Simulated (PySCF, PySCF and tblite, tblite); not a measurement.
# C5H8O: a path driven as rotation about a bond, and NMR exchange

Aim: the barrier and rate of rotation about a bond in C5H8O (`C=C(C)C(C)=O`), and what it does to NMR lines.

Computed with tblite 0.8.0 (tight binding) and PySCF 2.14.0 (DFT, with response routines of our own); each step states its level. Atoms count from 0 throughout.

## Step 1: The molecule as given

14 atoms, charge 0, multiplicity 1; geometry from: force field or distance geometry start.

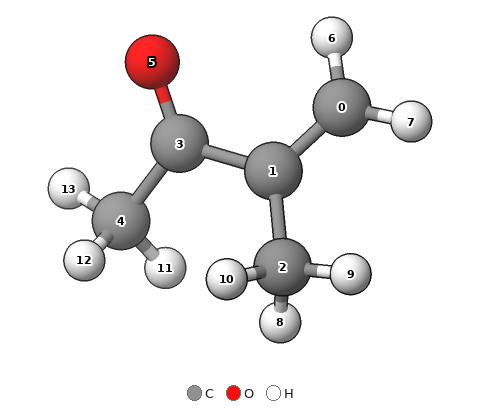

The starting geometry (carbon grey, oxygen red, hydrogen white), atoms numbered.

## Step 2: GFN2-xTB relaxation, start minimum

The job: settings as JSON, then the geometry in Å.

```
{"job": {"xc": "GFN2-xTB", "basis": "xTB", "kind": "relax"}, "charge": 0, "multiplicity": 1}
C     -1.617800     1.108500    -0.311900
C     -0.626800     0.229800    -0.235400
C     -0.809900    -1.259100    -0.260200
C      0.774000     0.768600    -0.149300
C      1.786500    -0.038700     0.645600
O      1.076500     1.817000    -0.693600
H     -1.439200     2.185900    -0.311100
H     -2.653700     0.797600    -0.393800
H     -0.565900    -1.709000     0.703700
H     -1.860700    -1.521200    -0.490800
H     -0.188800    -1.709700    -1.035400
H      1.341600    -0.423000     1.563500
H      2.156000    -0.859100     0.034800
H      2.627500     0.612100     0.911800
```

Started as:

```bash
$ OMP_NUM_THREADS=1 python ens_run.py task.json out
```

The driver reads the study from task.json and runs its stages one after another.

The program printed:

```text
step      E/eV     max force
  0    -511.75869    0.852
  1    -511.77206    0.890
  2    -511.78019    0.237
  3    -511.78317    0.188
  4    -511.78622    0.169
  5    -511.78741    0.092
  6    -511.78901    0.155
  7    -511.79032    0.114
  8    -511.79087    0.056
  9    -511.79146    0.069
 10    -511.79224    0.116
 11    -511.79320    0.117
 12    -511.79404    0.081
 13    -511.79476    0.086
 14    -511.79556    0.106
 15    -511.79661    0.131
 16    -511.79756    0.099
 17    -511.79811    0.058
 18    -511.79845    0.052
 19    -511.79878    0.083
 20    -511.79924    0.090
 21    -511.79983    0.081
 22    -511.80054    0.079
 23    -511.80138    0.080
 24    -511.80241    0.099
 25    -511.80351    0.112
 26    -511.80453    0.096
 27    -511.80543    0.063
 28    -511.80620    0.095
 29    -511.80693    0.109
 30    -511.80761    0.082
 31    -511.80815    0.058
 32    -511.80860    0.064
 33    -511.80905    0.090
 34    -511.80955    0.088
 35    -511.81014    0.076
 36    -511.81084    0.074
 37    -511.81159    0.062
 38    -511.81220    0.166
 39    -511.81267    0.085
 40    -511.81312    0.087
 41    -511.81372    0.054
 42    -511.81399    0.041
 43    -511.81423    0.045
 44    -511.81440    0.048
 45    -511.81469    0.054
 46    -511.81502    0.055
 47    -511.81531    0.040
 48    -511.81545    0.030
 49    -511.81553    0.026
 50    -511.81561    0.027
 51    -511.81568    0.023
 52    -511.81574    0.021
 53    -511.81577    0.014
 54    -511.81579    0.022
 55    -511.81584    0.024
 56    -511.81595    0.030
 57    -511.81605    0.037
 58    -511.81617    0.033
 59    -511.81628    0.025
 60    -511.81641    0.030
 61    -511.81652    0.025
 62    -511.81662    0.028
 63    -511.81673    0.026
 64    -511.81688    0.031
 65    -511.81709    0.056
 66    -511.81735    0.057
 67    -511.81763    0.065
 68    -511.81789    0.043
 69    -511.81810    0.041
 70    -511.81829    0.042
 71    -511.81855    0.060
 72    -511.81870    0.110
 73    -511.81901    0.036
 74    -511.81918    0.040
 75    -511.81936    0.034
 76    -511.81943    0.029
 77    -511.81951    0.017
 78    -511.81956    0.021
 79    -511.81959    0.012
 80    -511.81962    0.012
 81    -511.81963    0.010
 82    -511.81964    0.010
 83    -511.81966    0.014
 84    -511.81968    0.021
 85    -511.81971    0.025
 86    -511.81974    0.021
 87    -511.81977    0.012
 88    -511.81979    0.011
 89    -511.81980    0.010
 90    -511.81981    0.011
 91    -511.81983    0.012
 92    -511.81985    0.013
 93    -511.81988    0.013
 94    -511.81990    0.013
 95    -511.81993    0.014
 96    -511.81997    0.015
 97    -511.82004    0.019
 98    -511.82012    0.025
 99    -511.82022    0.025
100    -511.82029    0.022
101    -511.82034    0.017
102    -511.82037    0.015
103    -511.82037    0.015
104    -511.82040    0.006
105    -511.82040    0.005
106    -511.82041    0.004
107    -511.82041    0.004
108    -511.82041    0.002
```

Relaxing gained 0.062 eV and moved the atoms by 0.33 Å on average (rms).

## Step 3: Relaxed scan, rotation

The job: settings as JSON, then the geometry in Å.

```
{"job": {"xc": "GFN2-xTB", "basis": "xTB", "coordinate": [["t", [0, 1, 3, 4], 0.25], ["t", [0, 1, 3, 5], 0.25], ["t", [2, 1, 3, 4], 0.25], ["t", [2, 1, 3, 5], 0.25]], "kind": "drive"}, "charge": 0, "multiplicity": 1}
C     -1.614381     1.080340    -0.541702
C     -0.623746     0.260568    -0.194978
C     -0.807486    -1.221878    -0.092866
C      0.710562     0.858305     0.098925
C      1.809590    -0.096878     0.491759
O      0.903856     2.051293     0.026436
H     -1.442319     2.141870    -0.604303
H     -2.605589     0.726369    -0.769308
H     -0.591885    -1.571453     0.915438
H     -1.832663    -1.488447    -0.337158
H     -0.142960    -1.743749    -0.779531
H      1.531356    -0.638737     1.392835
H      1.981071    -0.819720    -0.302574
H      2.723914     0.461645     0.674863
```

The program printed:

```text
point  coordinate     E/eV
  0    104.800     -511.81559
  1    119.600     -511.79906
  2    134.600     -511.77474
  3    149.500     -511.73995
  4    164.700     -511.71232
  5    179.900     -511.71494
  6    195.000     -511.73033
  7    210.100     -511.75436
  8    224.900     -511.76925
  9    239.800     -511.76637
 10    254.900     -511.80821
 11    269.900     -511.80936
```

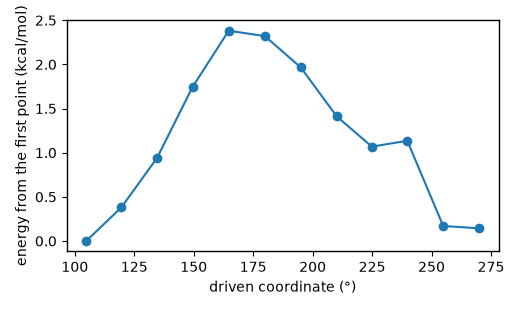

Energy along the scan.

## Step 4: Nudged elastic band, leg 1

The job, as its differences from that of step 3:

```diff
@@ -1,2 +1,2 @@
-{"job": {"xc": "GFN2-xTB", "basis": "xTB", "coordinate": [["t", [0, 1, 3, 4], 0.25], ["t", [0, 1, 3, 5], 0.25], ["t", [2, 1, 3, 4], 0.25], ["t", [2, 1, 3, 5], 0.25]], "kind": "drive"}, "charge": 0, "multiplicity": 1}
+{"job": {"xc": "GFN2-xTB", "basis": "xTB", "kind": "neb"}, "charge": 0, "multiplicity": 1}
 C     -1.614381     1.080340    -0.541702
```

The program printed:

```text
image   E - E0 / eV
  0       0.0000
  1       0.0338
  2       0.0972
  3       0.1051
  4       0.0623
  5       0.0303
  6       0.0097
```

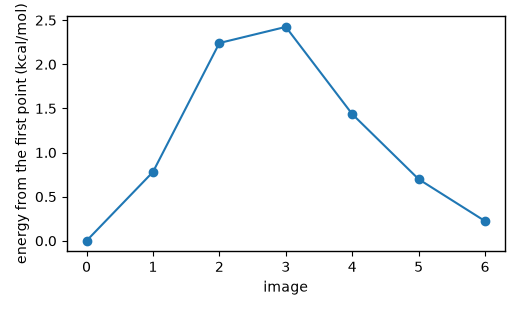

Energy along the band.

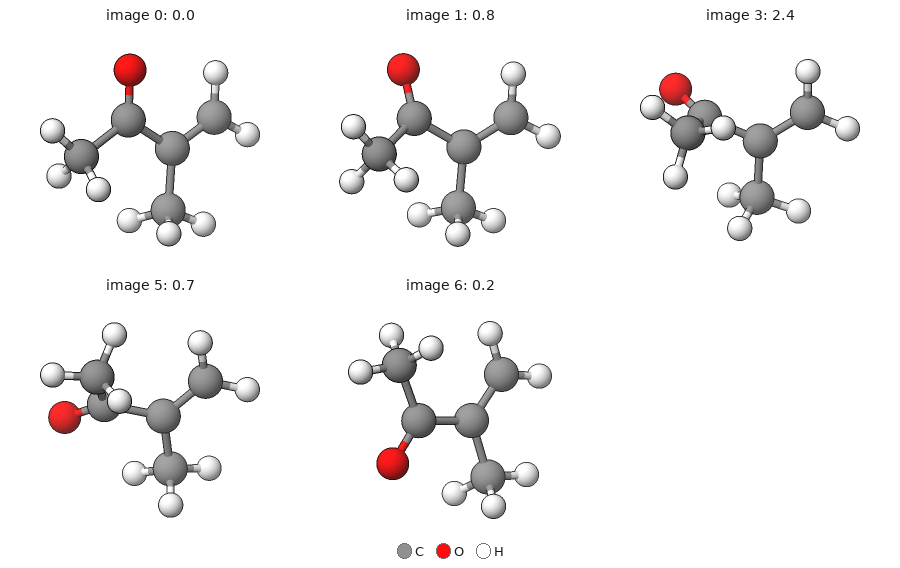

Images along the band, with energies in kcal/mol.

## Step 5: Saddle search, leg 1

The job: settings as JSON, then the geometry in Å.

```
{"job": {"xc": "GFN2-xTB", "basis": "xTB", "kind": "saddle"}, "charge": 0, "multiplicity": 1}
C     -1.206212     0.891781    -0.984055
C     -0.628625     0.144791    -0.058485
C     -1.137667    -1.194233     0.379503
C      0.600467     0.613616     0.664491
C      1.896671     0.204037     0.009907
O      0.550037     1.242052     1.690920
H     -0.817820     1.857605    -1.259598
H     -2.100065     0.570225    -1.492827
H     -1.347011    -1.176203     1.448397
H     -2.046909    -1.452002    -0.157581
H     -0.388901    -1.965231     0.198456
H      2.049934    -0.861025     0.178299
H      1.848104     0.372510    -1.062752
H      2.727997     0.752078     0.445324
```

The program printed:

```text
step      E/eV     max force
  0    -511.71528   0.0396
  1    -511.71504   0.1696
  2    -511.71535   0.0352
  3    -511.71534   0.0699
  4    -511.71537   0.0248
  5    -511.71539   0.0206
  6    -511.71535   0.0401
  7    -511.71528   0.0783
  8    -511.71536   0.0201
  9    -511.71535   0.0251
 10    -511.71535   0.0187
 11    -511.71536   0.0000
lowest wavenumbers (cm-1): -57.4 91.6 130.4 206.6 216.2 331.0
```

Point group C1; 1 imaginary mode, 57i cm⁻¹, carried by O5, C4, C2, C0. Steps downhill from it reached both ends.

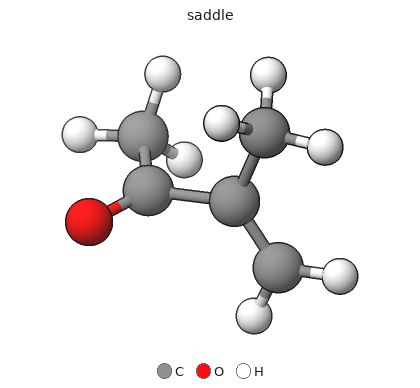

The saddle point.

## Step 6: DFT refinement, start: PBE0-D3(BJ)/def2-SVP

The job: settings as JSON, then the geometry in Å.

```
{"job": {"xc": "PBE0", "basis": "def2-SVP", "kind": "refine"}, "charge": 0, "multiplicity": 1}
C     -1.614381     1.080340    -0.541702
C     -0.623746     0.260568    -0.194978
C     -0.807486    -1.221878    -0.092866
C      0.710562     0.858305     0.098925
C      1.809590    -0.096878     0.491759
O      0.903856     2.051293     0.026436
H     -1.442319     2.141870    -0.604303
H     -2.605589     0.726369    -0.769308
H     -0.591885    -1.571453     0.915438
H     -1.832663    -1.488447    -0.337158
H     -0.142960    -1.743749    -0.779531
H      1.531356    -0.638737     1.392835
H      1.981071    -0.819720    -0.302574
H      2.723914     0.461645     0.674863
```

The program printed:

```text
step      E/eV     max force
  0     -7348.20626   0.6216
  1     -7348.24620   0.1021
  2     -7348.24637   0.0303
  3     -7348.24599   0.0962
  4     -7348.24656   0.0305
  5     -7348.24657   0.0054
```

Run time: 36 s. Hardware: 1 thread of Intel Xeon 6975P-C, shared host; peak memory 0.56 GiB.

Gain 0.040 eV; displacement 0.03 Å root mean square.

**DFT refinement, saddle of leg 1: PBE0-D3(BJ)/def2-SVP**

The job: settings as JSON, then the geometry in Å.

```
{"job": {"xc": "PBE0", "basis": "def2-SVP", "kind": "refine"}, "charge": 0, "multiplicity": 1}
C     -1.251186     0.902804    -0.972089
C     -0.634613     0.165099    -0.064250
C     -1.090620    -1.196729     0.362795
C      0.593932     0.669264     0.635494
C      1.886597     0.158123     0.048044
O      0.547015     1.409943     1.583623
H     -0.896402     1.882777    -1.242582
H     -2.137335     0.555331    -1.477067
H     -1.238637    -1.216020     1.441910
H     -2.024431    -1.457487    -0.128526
H     -0.340747    -1.947351     0.114295
H      1.935418    -0.922629     0.165187
H      1.915284     0.381936    -1.016225
H      2.735727     0.614939     0.549389
```

The program printed:

```text
step      E/eV     max force
  0     -7347.98755   0.7302
  1     -7348.02798   0.3178
  2     -7348.03632   0.1714
  3     -7348.03357   0.2673
  4     -7348.03596   0.0969
  5     -7348.03212   0.2452
  6     -7348.03554   0.0590
  7     -7348.03552   0.0369
  8     -7348.03567   0.0391
  9     -7348.03568   0.0156
 10     -7348.03571   0.0526
 11     -7348.03576   0.0140
```

It took 70 s on 1 thread of Intel Xeon 6975P-C, shared host; peak memory 0.57 GiB.

Gain 0.048 eV; displacement 0.11 Å root mean square.

**DFT refinement, end: PBE0-D3(BJ)/def2-SVP**

The job: settings as JSON, then the geometry in Å.

```
{"job": {"xc": "PBE0", "basis": "def2-SVP", "kind": "refine"}, "charge": 0, "multiplicity": 1}
C     -0.773403     0.331230    -1.278807
C     -0.523174    -0.175197    -0.074468
C     -1.539003    -0.962119     0.693895
C      0.783082    -0.010675     0.624645
C      1.861260     0.773496    -0.083977
O      0.967512    -0.489818     1.720918
H     -0.053200     0.898014    -1.841577
H     -1.731940     0.189883    -1.750962
H     -1.731418    -0.478208     1.650118
H     -2.469240    -1.053750     0.140755
H     -1.146582    -1.954223     0.911188
H      2.110677     0.298309    -1.029640
H      1.519603     1.786709    -0.281344
H      2.747076     0.808680     0.545127
```

The program printed:

```text
step      E/eV     max force
  0     -7348.27658   0.8811
  1     -7348.31790   0.2435
  2     -7348.31776   0.1117
  3     -7348.31713   0.3665
  4     -7348.31896   0.0199
  5     -7348.31897   0.0055
```

Run time: 36 s. Hardware: 1 thread of Intel Xeon 6975P-C, shared host; peak memory 0.55 GiB.

Gain 0.042 eV; displacement 0.03 Å root mean square.

## Step 7: Shieldings, start: PBE0/pcSseg-1

The job: settings as JSON, then the geometry in Å.

```
{"job": {"kind": "nmr", "xc": "PBE0", "basis": "pcSseg-1", "pop": false}, "charge": 0, "multiplicity": 1}
C     -1.619265     1.095565    -0.545141
C     -0.637783     0.252754    -0.197571
C     -0.827210    -1.231262    -0.096301
C      0.711942     0.857164     0.099599
C      1.826703    -0.079912     0.494256
O      0.897911     2.051218     0.025205
H     -1.411327     2.167261    -0.599510
H     -2.627012     0.741120    -0.777101
H     -0.608816    -1.602276     0.918152
H     -1.860516    -1.512833    -0.341239
H     -0.158598    -1.775496    -0.782685
H      1.561754    -0.644367     1.401976
H      2.013922    -0.822119    -0.297610
H      2.737615     0.502712     0.675805
```

The program printed:

```text
coarse grid: 11480 points
cycle   1  E = -270.0193173916  dE =  6.665e-01  |g| = 8.006e-01  |ddm| = 3.287e+00
cycle   2  E = -269.6296145710  dE =  3.897e-01  |g| = 1.624e+00  |ddm| = 2.952e+00
cycle   3  E = -270.1443106658  dE = -5.147e-01  |g| = 1.791e-01  |ddm| = 2.347e+00
cycle   4  E = -270.1517030730  dE = -7.392e-03  |g| = 5.376e-02  |ddm| = 1.952e-01
cycle   5  E = -270.1523539645  dE = -6.509e-04  |g| = 1.351e-02  |ddm| = 5.646e-02
cycle   6  E = -270.1523894030  dE = -3.544e-05  |g| = 5.531e-03  |ddm| = 1.236e-02
cycle   7  E = -270.1523962055  dE = -6.803e-06  |g| = 1.825e-03  |ddm| = 5.189e-03
final grid: 110224 points
cycle   8  E = -270.1995055531  dE = -1.505e-05  |g| = 1.336e-02  |ddm| = 3.111e-02
cycle   9  E = -270.1994124237  dE =  9.313e-05  |g| = 2.579e-02  |ddm| = 3.451e-02
cycle  10  E = -270.1995409417  dE = -1.285e-04  |g| = 2.503e-03  |ddm| = 2.500e-02
cycle  11  E = -270.1995422526  dE = -1.311e-06  |g| = 3.202e-04  |ddm| = 1.935e-03
cycle  12  E = -270.1995422696  dE = -1.702e-08  |g| = 2.008e-04  |ddm| = 4.671e-04
cycle  13  E = -270.1995422798  dE = -1.023e-08  |g| = 3.144e-05  |ddm| = 1.955e-04
cycle  14  E = -270.1995422801  dE = -2.333e-10  |g| = 8.845e-06  |ddm| = 4.306e-05
converged SCF energy = -270.1995422801

GIAO shielding tensors (ppm)
atom      isotropic    diamagn.    paramagn.     s11        s22        s33       span
  0 C       49.782     252.569    -202.787    -60.305     51.140    158.510    218.815
  1 C       37.989     264.156    -226.166    -80.772     48.959    145.781    226.553
  2 C      162.954     247.292     -84.338    151.197    155.923    181.742     30.545
  3 C      -13.481     247.496    -260.978   -103.248    -35.263     98.068    201.316
  4 C      155.239     252.805     -97.566    138.930    142.006    184.781     45.851
  5 O     -309.989     400.432    -710.420   -879.172   -396.288    345.494   1224.665
  6 H       24.560      31.123      -6.562     22.410     22.783     28.487      6.077
  7 H       25.667      30.351      -4.684     22.773     25.157     29.071      6.299
  8 H       29.288      30.013      -0.724     25.714     28.040     34.112      8.398
  9 H       29.270      29.624      -0.354     25.265     28.420     34.124      8.859
 10 H       29.290      30.006      -0.716     25.723     28.028     34.119      8.396
 11 H       29.043      30.340      -1.297     25.426     29.471     32.232      6.806
 12 H       29.040      30.339      -1.298     25.417     29.480     32.223      6.806
 13 H       29.260      28.719       0.541     25.877     27.804     34.098      8.222
```

Run time: 9.3 s. Hardware: 1 thread of Intel Xeon 6975P-C, shared host; peak memory 0.71 GiB.

Key values: HOMO -7.27 eV, LUMO -1.47 eV; dipole 3.06 D.

## Step 8: Shieldings, saddle of leg 1: PBE0/pcSseg-1

The job: settings as JSON, then the geometry in Å.

```
{"job": {"kind": "nmr", "xc": "PBE0", "basis": "pcSseg-1", "pop": false}, "charge": 0, "multiplicity": 1}
C     -1.263141     0.892704    -0.977573
C     -0.640295     0.144582    -0.063752
C     -1.115058    -1.201179     0.392894
C      0.611137     0.660188     0.606184
C      1.917850     0.173320     0.033738
O      0.552926     1.414932     1.546012
H     -0.886747     1.879143    -1.262752
H     -2.178714     0.545389    -1.465724
H     -1.348375    -1.176503     1.470185
H     -2.018037    -1.510969    -0.151508
H     -0.342900    -1.975540     0.251404
H      1.928806    -0.925471    -0.043032
H      2.029040     0.560668    -0.992099
H      2.753509     0.518735     0.656023
```

The program printed:

```text
coarse grid: 11480 points
cycle   1  E = -270.0131678524  dE =  6.685e-01  |g| = 8.010e-01  |ddm| = 3.251e+00
cycle   2  E = -269.6352533273  dE =  3.779e-01  |g| = 1.618e+00  |ddm| = 2.360e+00
cycle   3  E = -270.1385151254  dE = -5.033e-01  |g| = 1.785e-01  |ddm| = 1.836e+00
cycle   4  E = -270.1459725211  dE = -7.457e-03  |g| = 5.192e-02  |ddm| = 1.905e-01
cycle   5  E = -270.1465633066  dE = -5.908e-04  |g| = 1.449e-02  |ddm| = 5.110e-02
cycle   6  E = -270.1466051343  dE = -4.183e-05  |g| = 5.704e-03  |ddm| = 1.341e-02
cycle   7  E = -270.1466124468  dE = -7.312e-06  |g| = 1.557e-03  |ddm| = 4.960e-03
final grid: 110224 points
cycle   8  E = -270.1927696622  dE = -6.361e-06  |g| = 1.315e-02  |ddm| = 2.503e-02
cycle   9  E = -270.1926797221  dE =  8.994e-05  |g| = 2.550e-02  |ddm| = 2.943e-02
cycle  10  E = -270.1928032950  dE = -1.236e-04  |g| = 2.409e-03  |ddm| = 2.082e-02
cycle  11  E = -270.1928045431  dE = -1.248e-06  |g| = 2.707e-04  |ddm| = 1.684e-03
cycle  12  E = -270.1928045551  dE = -1.199e-08  |g| = 1.668e-04  |ddm| = 3.926e-04
cycle  13  E = -270.1928045621  dE = -6.957e-09  |g| = 2.558e-05  |ddm| = 1.519e-04
cycle  14  E = -270.1928045622  dE = -1.547e-10  |g| = 6.898e-06  |ddm| = 3.687e-05
converged SCF energy = -270.1928045622

GIAO shielding tensors (ppm)
atom      isotropic    diamagn.    paramagn.     s11        s22        s33       span
  0 C       66.799     252.454    -185.655    -36.658     81.859    155.197    191.855
  1 C       25.007     265.892    -240.885    -94.881     32.199    137.703    232.585
  2 C      161.749     246.289     -84.540    149.649    151.273    184.325     34.675
  3 C      -27.062     247.270    -274.332   -114.104    -62.861     95.779    209.883
  4 C      153.828     253.537     -99.709    130.556    142.236    188.693     58.137
  5 O     -370.286     399.285    -769.571   -999.368   -432.176    320.685   1320.052
  6 H       26.300      30.860      -4.560     22.987     25.621     30.293      7.306
  7 H       26.142      30.509      -4.368     23.423     25.552     29.449      6.026
  8 H       29.245      28.643       0.602     25.538     27.437     34.760      9.222
  9 H       29.403      29.582      -0.179     26.301     27.888     34.020      7.720
 10 H       29.296      29.732      -0.436     25.424     28.557     33.908      8.484
 11 H       28.767      30.627      -1.861     25.454     29.552     31.294      5.840
 12 H       29.053      30.023      -0.970     26.098     28.653     32.409      6.311
 13 H       29.385      29.123       0.262     26.466     27.312     34.378      7.912
```

It took 12 s on 1 thread of Intel Xeon 6975P-C, shared host; peak memory 0.73 GiB.

In short: HOMO -7.19 eV, LUMO -0.51 eV; dipole 2.90 D.

Orbitals, density, ELF and potential are computed afterwards from the orbital file.

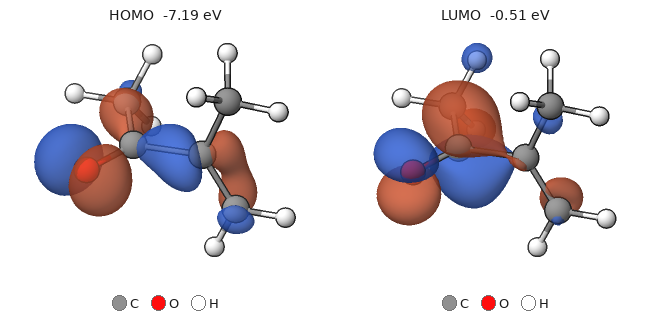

PBE0/pcSseg-1 orbitals near the gap, drawn at the value that encloses 70 % of each; the two colours are the two signs.

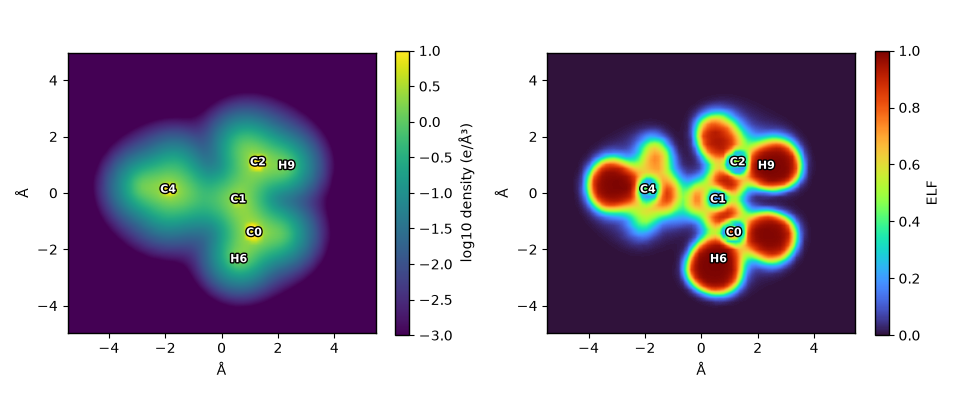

Density (left) and ELF (right) in a plane through or near 6 of the atoms.

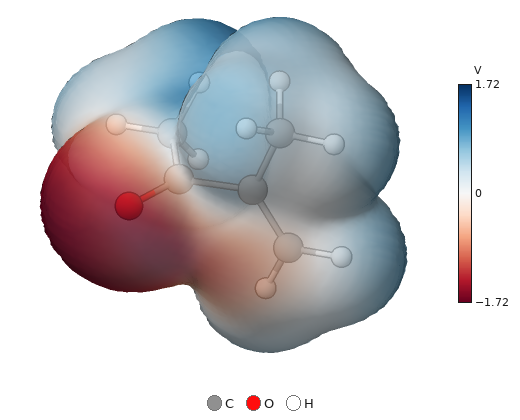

Electrostatic potential on the surface of density 0.002 e/bohr³; red is low, blue high. It runs from -1.72 V near O5 to 1.08 V near H11.

(Continued in part 2 of 2.)
